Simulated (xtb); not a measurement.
**CH5AlBr− (SMILES [AlH3-][CH2]Br): levels of theory compared**

We compute a comparison of 3 runs (GFN2-xTB, GFN0-xTB, GFN1-xTB) of CH5AlBr−. 

Program for the calculation: xtb 6.7.1.

### Step 1. The molecule

CH5AlBr−: 8 atoms, total charge -1, spin state singlet. As SMILES, `[AlH3-][CH2]Br`. The shape comes from GFN2-xTB, which is rough for such elements, and wasn't checked as a minimum.

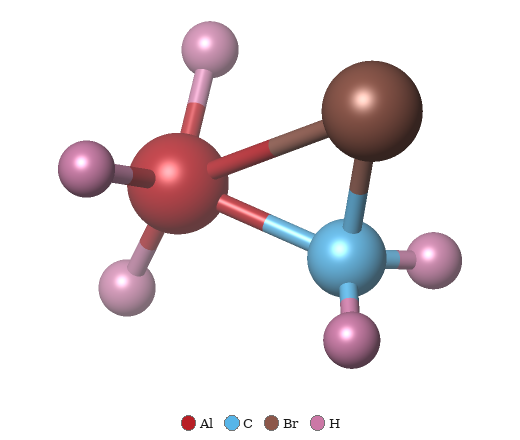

Viewed from a chosen angle; aluminium red, carbon blue, bromine brown, hydrogen pink.

### Step 2. Energy and forces at GFN2-xTB (run 1)

File detailed.inp:

```
$chrg -1
$spin 0
$end
```

File start.xyz:

```xyz
8

Al    -0.55678000     0.71213000    -0.49070000
C      0.26534000    -0.89352000     0.49569000
Br     2.01613000     0.00196000     0.54476000
H     -2.09728000     0.29182000    -0.68893000
H      0.23163000     0.86383000    -1.88226000
H     -0.38616000     1.99434000     0.46182000
H      0.05301000    -1.11571000     1.54983000
H      0.47411000    -1.85485000     0.00979000
```

On the command line:

```console
$ xtb start.xyz --grad --json --input detailed.inp | tee xtb.out
```

Standard output:

```text
* xtb version 6.7.1
   ID    Z sym.   atoms
    1   13 Al     1
    2    6 C      2
    3   35 Br     3
    4    1 H      4-8

           -------------------------------------------------
          |                Calculation Setup                |
           -------------------------------------------------

          program call               : xtb start.xyz --grad --json --input detailed.inp
          coordinate file            : start.xyz
          omp threads                :                     1

           -------------------------------------------------
          |                 G F N 2 - x T B                 |
           -------------------------------------------------

[... 2 lines left out ...]
        zeta-weighting                 0.500000
[... 34 lines left out ...]
          :  -> SCF convergence          0.1000000E-05 Eh   :
          :  -> wf. convergence          0.1000000E-03 e    :
[... 12 lines left out ...]
   *** convergence criteria satisfied after 16 iterations ***
[... 28 lines left out ...]
         :: total energy             -10.089380051516 Eh    ::
[... 61 lines left out ...]
Topologies differ in total number of bonds
Writing topology from bond orders to xtbtopo.mol

molecular dipole:
                 x           y           z       tot (Debye)
 q only:        0.061      -1.038       0.509
   full:       -1.131      -1.281       0.304       4.412
molecular quadrupole (traceless):
                xx          xy          yy          xz          yz          zz
 q only:       -4.026       1.568       1.763      -2.798       1.326       2.263
  q+dip:      -15.589       0.784       8.220      -7.218       0.956       7.369
   full:      -14.655      -0.281       8.204      -5.946      -0.205       6.451

           -------------------------------------------------
          | TOTAL ENERGY              -10.089380051516 Eh   |
          | GRADIENT NORM               0.000523625686 Eh/α |
          | HOMO-LUMO GAP               4.438669383890 eV   |
           -------------------------------------------------

------------------------------------------------------------------------
------------------------------------------------------------------------
 total:
 * wall-time:     0 d,  0 h,  0 min,  0.010 sec
 *  cpu-time:     0 d,  0 h,  0 min,  0.010 sec
 * ratio c/w:     0.999 speedup
 SCF:
 * wall-time:     0 d,  0 h,  0 min,  0.004 sec
 *  cpu-time:     0 d,  0 h,  0 min,  0.004 sec
 * ratio c/w:     0.999 speedup
```

Standard error:

```text
normal termination of xtb
```

Wall time 0.03 s (1 thread of Intel Xeon 6975P-C (Granite Rapids), shared host).

### Step 3. Energy and forces at GFN0-xTB (run 2)

File .CHRG:

```
-1
```

File .UHF:

```
0
```

File input.xyz:

```xyz
8

Al    -0.55678     0.71213    -0.49070
C      0.26534    -0.89352     0.49569
Br     2.01613     0.00196     0.54476
H     -2.09728     0.29182    -0.68893
H      0.23163     0.86383    -1.88226
H     -0.38616     1.99434     0.46182
H      0.05301    -1.11571     1.54983
H      0.47411    -1.85485     0.00979
```

On the command line:

```console
$ xtb --grad --gfn 0 -P 1 -- input.xyz > out.txt
```

Standard output:

```text
* xtb version 6.7.1
   ID    Z sym.   atoms
    1   13 Al     1
    2    6 C      2
    3   35 Br     3
    4    1 H      4-8

           -------------------------------------------------
          |                Calculation Setup                |
           -------------------------------------------------

          program call               : xtb --grad --gfn 0 -P 1 -- input.xyz
          coordinate file            : input.xyz
          omp threads                :                     1

           -------------------------------------------------
          |                 G F N 0 - x T B                 |
           -------------------------------------------------

[... 2 lines left out ...]
        zeta-weighting                 1.000000
[... 60 lines left out ...]
         :: total energy             -11.432391136252 Eh    ::
[... 63 lines left out ...]
Topologies differ in total number of bonds
Writing topology from bond orders to xtbtopo.mol

 dipole moment from electron density (au)
     X       Y       Z
   0.8664  -1.4141   0.9094  total (Debye):    4.807

           -------------------------------------------------
          | TOTAL ENERGY              -11.432391136252 Eh   |
          | GRADIENT NORM               0.029827118183 Eh/α |
          | HOMO-LUMO GAP               3.872884281508 eV   |
           -------------------------------------------------

------------------------------------------------------------------------
------------------------------------------------------------------------
 total:
 * wall-time:     0 d,  0 h,  0 min,  0.008 sec
 *  cpu-time:     0 d,  0 h,  0 min,  0.008 sec
 * ratio c/w:     1.000 speedup
 SCF:
 * wall-time:     0 d,  0 h,  0 min,  0.002 sec
 *  cpu-time:     0 d,  0 h,  0 min,  0.002 sec
 * ratio c/w:     0.999 speedup
```

Standard error:

```text
normal termination of xtb
```

It took 0.029 s on 1 thread of Intel Xeon 6975P-C (Granite Rapids), shared host.

### Step 4. Energy and gradient at GFN1-xTB (run 3)

.CHRG is that of step 3.

.UHF is that of step 3.

File coord:

```
$coord
     -1.052161711669      1.345730665130     -0.927288609354  al
      0.501419929908     -1.688508086876      0.936718342716  c
      3.809933531642      0.003703863204      1.029447203651  br
     -3.963284806655      0.551459877688     -1.301889019038  h
      0.437717262247      1.632402118235     -3.556955895338  h
     -0.729736640285      3.768756399386      0.872713318875  h
      0.100174381866     -2.108386334506      2.928754239729  h
      0.895938052946     -3.505158502262      0.018500418760  h
$end
```

On the command line:

```console
$ xtb coord --json --gfn 1 --grad > run.log 2> xtb.err
```

Standard output:

```text
* xtb version 6.7.1
   ID    Z sym.   atoms
    1   13 al     1
    2    6 c      2
    3   35 br     3
    4    1 h      4-8

           -------------------------------------------------
          |                Calculation Setup                |
           -------------------------------------------------

          program call               : xtb coord --json --gfn 1 --grad
          coordinate file            : coord
          omp threads                :                     1

           -------------------------------------------------
          |                 G F N 1 - x T B                 |
           -------------------------------------------------

[... 2 lines left out ...]
        zeta-weighting                 0.000000
[... 33 lines left out ...]
          :  -> SCF convergence          0.1000000E-05 Eh   :
          :  -> wf. convergence          0.2000000E-04 e    :
[... 12 lines left out ...]
   *** convergence criteria satisfied after 11 iterations ***
[... 28 lines left out ...]
         :: total energy             -10.185314096328 Eh    ::
[... 56 lines left out ...]
Topologies differ in total number of bonds
Writing topology from bond orders to xtbtopo.mol

 dipole moment from electron density (au)
     X       Y       Z
   0.2863  -1.4067   0.7482  total (Debye):    4.115

           -------------------------------------------------
          | TOTAL ENERGY              -10.185314096328 Eh   |
          | GRADIENT NORM               0.029969645961 Eh/α |
          | HOMO-LUMO GAP               3.986637066212 eV   |
           -------------------------------------------------

------------------------------------------------------------------------
------------------------------------------------------------------------
 total:
 * wall-time:     0 d,  0 h,  0 min,  0.010 sec
 *  cpu-time:     0 d,  0 h,  0 min,  0.010 sec
 * ratio c/w:     0.999 speedup
 SCF:
 * wall-time:     0 d,  0 h,  0 min,  0.005 sec
 *  cpu-time:     0 d,  0 h,  0 min,  0.005 sec
 * ratio c/w:     0.997 speedup
```

Standard error:

```text
normal termination of xtb
```

Wall time 0.03 s (1 thread of Intel Xeon 6975P-C (Granite Rapids), shared host).

### Step 5. All runs side by side

```
run     level  energy (Eh)  HOMO energy (eV)  LUMO energy (eV)  HOMO–LUMO gap (eV)  wall time
  1  GFN2-xTB   -10.089380             -5.76             -1.32                4.44     0.03 s
  2  GFN0-xTB   -11.432391            -10.86             -6.98                3.87    0.029 s
  3  GFN1-xTB   -10.185314             -5.09             -1.11                3.99     0.03 s
```

### Step 6. Outcome

| quantity | value |
| --- | --- |
| run 3: total energy | -10.18531 Eh |
| run 3: HOMO energy | -5.09 eV |
| run 3: LUMO energy | -1.11 eV |
| run 3: HOMO–LUMO gap | 3.99 eV |
| run 3: dispersion energy | -6.10 kJ/mol |
| run 3: largest force on an atom | 1.386 eV/Å |

The HOMO–LUMO gap runs from 3.87 eV (GFN0-xTB) to 4.44 eV (GFN2-xTB). All runs together took 0.089 s, the longest 0.03 s.
